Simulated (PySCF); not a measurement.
**Run report: C5H7B2F2, EPR calculation**

System: C5H7B2F2, multiplicity 2.
Method: UKS B3LYP, pcH-1 on B C F H, non-relativistic, mean-field spin-orbit, GIAO (PySCF 2.14.0).

It belongs to a series of runs on one base structure; here: H removed from sp3 C.

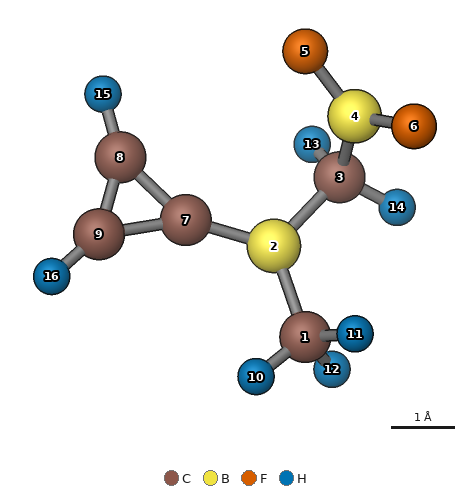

*The structure as given in the input (ball-and-stick view, seen on its broad side; atoms are numbered from 1 in the order of the input).*

Bond lengths as drawn: B–C 1.48 to 1.62 Å, B–F 1.33 Å, C–C 1.33 to 1.45 Å and C–H 1.06 to 1.09 Å.

The input
```
{"job": {"kind": "epr", "basis": "pcH-1"}, "charge": 0, "multiplicity": 2}
C      0.084210     1.968928    -0.542920
B     -0.045963     0.533697     0.121567
C      1.076360     0.022045     1.169120
B      1.930130    -1.008309     0.376131
F      1.599265    -2.290617     0.258394
F      3.006594    -0.692335    -0.330479
C     -1.151123    -0.387328    -0.216965
C     -1.807915    -1.673495    -0.122264
C     -2.380552    -0.748086    -0.887506
H     -0.706466     2.183195    -1.257600
H      1.035022     2.068147    -1.064584
H      0.069509     2.759824     0.205990
H      0.593119    -0.452509     2.020526
H      1.676170     0.856073     1.522412
H     -1.808586    -2.660802     0.270756
H     -3.177374    -0.469485    -1.533988
```

The first line tells a small driver script what to run in PySCF; the rest is the geometry in Å.

Launched with:
```bash
OMP_NUM_THREADS=1 python <driver script> task.json out
```

Log
```
UKS, coarse grid
  cycle   1  E = -444.05467842  |g| = 5.89e-01
  cycle   2  E = -443.95390162  |g| = 8.17e-01
  cycle   3  E = -444.19497302  |g| = 5.42e-02
  cycle   4  E = -444.19587447  |g| = 3.28e-02
  cycle   5  E = -444.19633474  |g| = 5.44e-03
  cycle   6  E = -444.19634827  |g| = 2.53e-03
  cycle   7  E = -444.19635368  |g| = 1.00e-03
  cycle   8  E = -444.19635414  |g| = 3.23e-04
UKS, final grid
  cycle   1  E = -444.19637979  |g| = 3.91e-04
  cycle   2  E = -444.19637971  |g| = 6.11e-04
  cycle   3  E = -444.19637986  |g| = 7.07e-05
  cycle   4  E = -444.19637986  |g| = 2.42e-05
E = -444.19637986 Eh   <S^2> = 0.7517 (exact 0.7500)
g shifts (ppm)      1          2          3
  rmc          -125       -125       -125
  gc             -6         23         14
  oz_so          57        514        728
  total         -73        412        617
hyperfine (MHz)  atom isotope    a_iso     a_fc   dipolar eigenvalues
    0   13C     -10.54     -10.54     -1.31      0.34      0.97
    1   11B       2.92       2.92    -19.76    -14.39     34.15
    2   13C      -7.11      -7.11     -2.51     -0.62      3.14
    3   11B      21.64      21.64     -2.15     -0.41      2.55
    4   19F       0.40       0.40     -7.65     -5.63     13.28
    5   19F       2.94       2.94     -8.36     -5.70     14.06
    6   13C      15.16      15.16    -41.35    -40.91     82.27
    7   13C      -0.84      -0.84    -11.90     -7.88     19.78
    8   13C      -1.00      -1.00    -11.94     -7.85     19.78
    9    1H       0.36       0.36     -2.63     -2.50      5.13
   10    1H      32.74      32.74     -2.50     -2.10      4.60
   11    1H      37.94      37.94     -2.49     -1.93      4.42
   12    1H      27.99      27.99     -3.44     -1.37      4.81
   13    1H       4.27       4.27     -2.04     -1.82      3.86
   14    1H     -11.70     -11.70     -6.57     -1.57      8.14
   15    1H     -11.63     -11.63     -6.63     -1.56      8.19
```

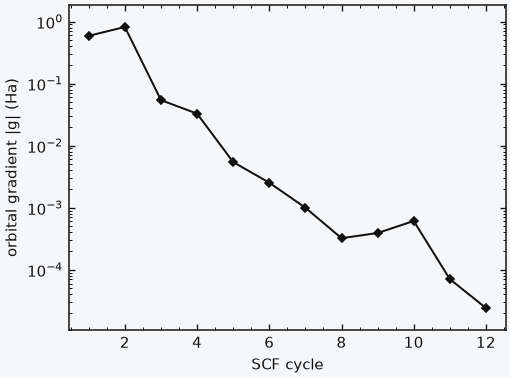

*Convergence of the self-consistent field: orbital gradient |g| against the SCF cycle.*

All cycles printed in the log are drawn one after another.

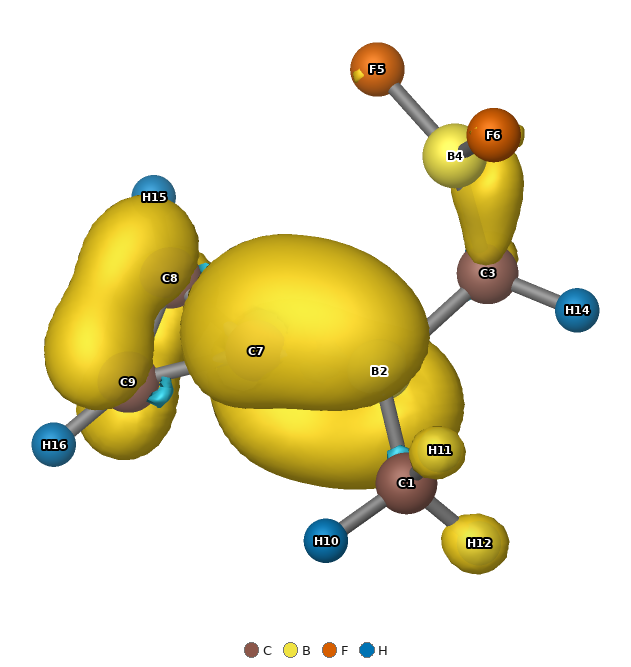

*Isosurfaces of the spin density (α minus β) at +0.015 (yellow) and −0.015 e/Å³ (cyan), seen at a tilt.*

The unpaired spin (1 electron) lies mostly on C7 (about 0.4), B2 (about 0.3), C8 (about 0.1) and C9 (about 0.1), in electrons by Hirshfeld's partition.

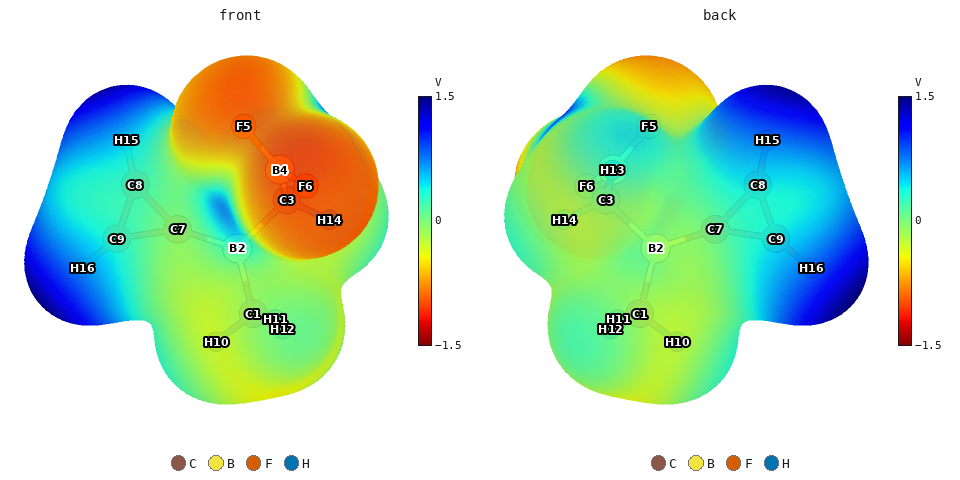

*The electrostatic potential painted on the density surface at 0.001 e/bohr³, seen at a tilt and from behind; the colour scale runs from red (negative) to blue (positive).*

A positive charge is drawn to the negative regions and a negative charge to the positive ones.

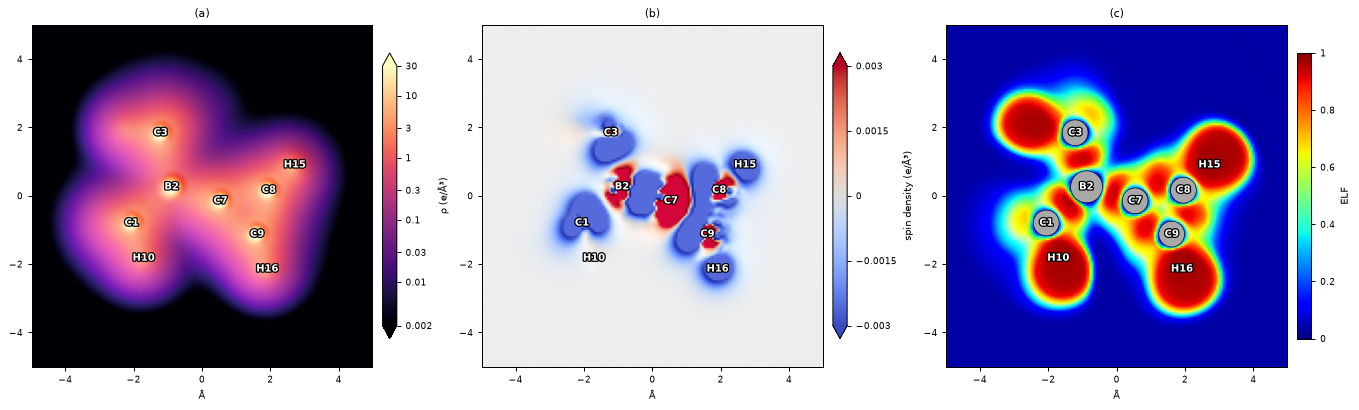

*(a) total electron density; (b) spin density (α minus β); (c) electron localisation function on the plane of atoms B2, C7 and C9. Grey discs, where drawn, cover atomic cores.*

The section cuts through C, B and H sites. C–C (1.33 Å): ρ at the midpoint is about 2.2 e/Å³; the ELF peaks at about 0.85 between the atoms (a double or triple bond). C–H (1.06 Å): ρ is about 2.1 e/Å³ halfway; the ELF climbs to about 1 towards the hydrogen, as it does in any bond to H (a covalent bond by its length). C–C (1.45 Å): ρ at the midpoint is about 1.7 e/Å³; the ELF peaks at about 0.80 between the atoms, which marks localised, shared-pair bonding. The unpaired spin (1 electron) lies mostly on C7 (about 0.4), B2 (about 0.3), C8 (about 0.1) and C9 (about 0.1), in electrons by Hirshfeld's partition.

Key numbers

```json
{"quantity": "outcome", "value": "converged"}
{"quantity": "total energy", "value": "−444.196380 hartree"}
{"quantity": "⟨S²⟩", "value": "0.752"}
{"quantity": "isotropic g", "value": "2.0026"}
{"quantity": "hardware", "value": "1 CPU thread, shared host"}
{"quantity": "wall time", "value": "100 s"}
{"quantity": "peak memory", "value": "0.96 GiB"}
```

Hardware: one thread of Arm Neoverse V1. The machine was shared with other jobs.
